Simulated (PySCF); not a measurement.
Input

```
{"job": {"kind": "nmr", "xc": "PBE0", "basis": "pcSseg-1"}, "charge": 0, "multiplicity": 1}
C      2.967773    -0.347140     0.000080
S      1.535764    -0.847550    -0.984340
O      1.924553    -0.961987    -2.359711
O      0.923770    -1.990292    -0.366100
C      0.392647     0.578705    -0.866605
S     -0.010876     0.949600     0.843635
C     -1.113244    -0.460216     1.244195
C     -2.401271    -0.361666     0.414004
Al    -2.338644     1.642353     0.165785
H      3.445847     0.482617    -0.502384
H      3.634008    -1.199304     0.048942
H      2.622757    -0.072433     0.988172
H      0.909990     1.429917    -1.298914
H     -0.505254     0.349671    -1.444957
H     -1.307362    -0.332121     2.309345
H     -0.537637    -1.371318     1.086365
H     -3.211820    -0.825339     0.990512
H     -2.295803    -0.994136    -0.480647
H     -1.988364     2.318950    -1.193507
H     -2.651981     2.525089     1.403092
```

Run with:

```sh
OMP_NUM_THREADS=1 python probes_run.py task.json out
```

Geometry: GFN2-xTB.

Theory: PBE0/pcSseg-1, SCF density, gas phase, non-relativistic in PySCF 2.14.0.

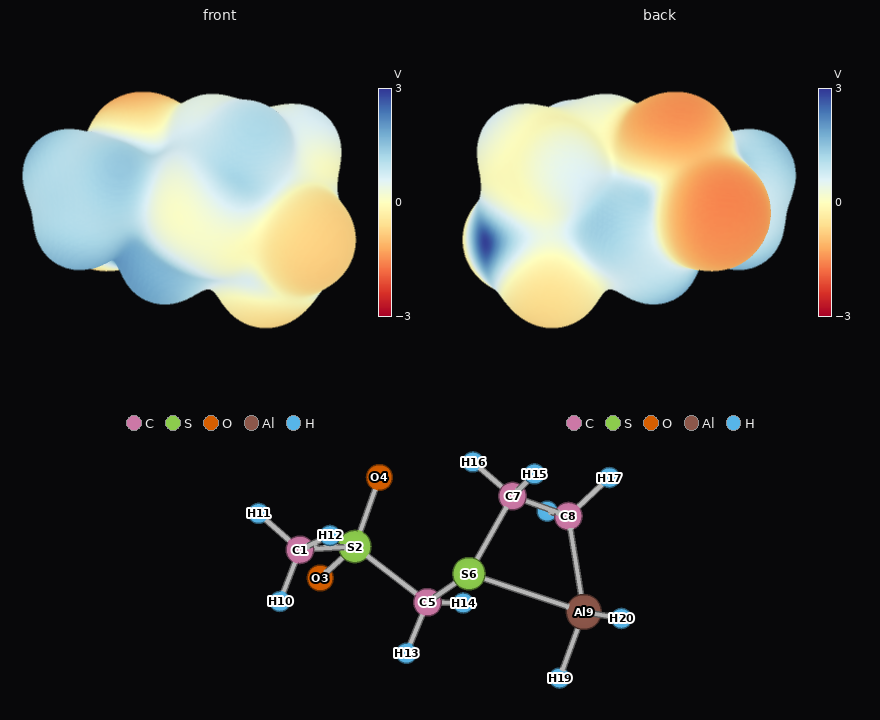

C₄H₁₁AlO₂S₂. The electrostatic potential painted on the density surface at 0.002 e/bohr³, seen from the front and from behind; the colour scale runs from red (negative) to blue (positive). The bare structure is drawn below in the same view.

**Which sites attract a positive test charge, and which a negative one?**

A positive charge is drawn to the negative regions and a negative charge to the positive ones. The most negative region (about −1.6 V, or −37 kcal/mol for a unit charge) lies over O3, the most positive (about +2.5 V, or +58 kcal/mol for a unit charge) over Al9. O3 is a likely acceptor of a hydrogen bond.

**How polar is the molecule by this calculation?**

Its dipole moment is 2.90 D.

Cost: the PBE0/pcSseg-1 NMR shielding run behind this (20 atoms in its input) took 2 min of wall time on one thread of Arm Neoverse N1, with a peak memory of 1 GiB. The host was shared, so the time is rough.
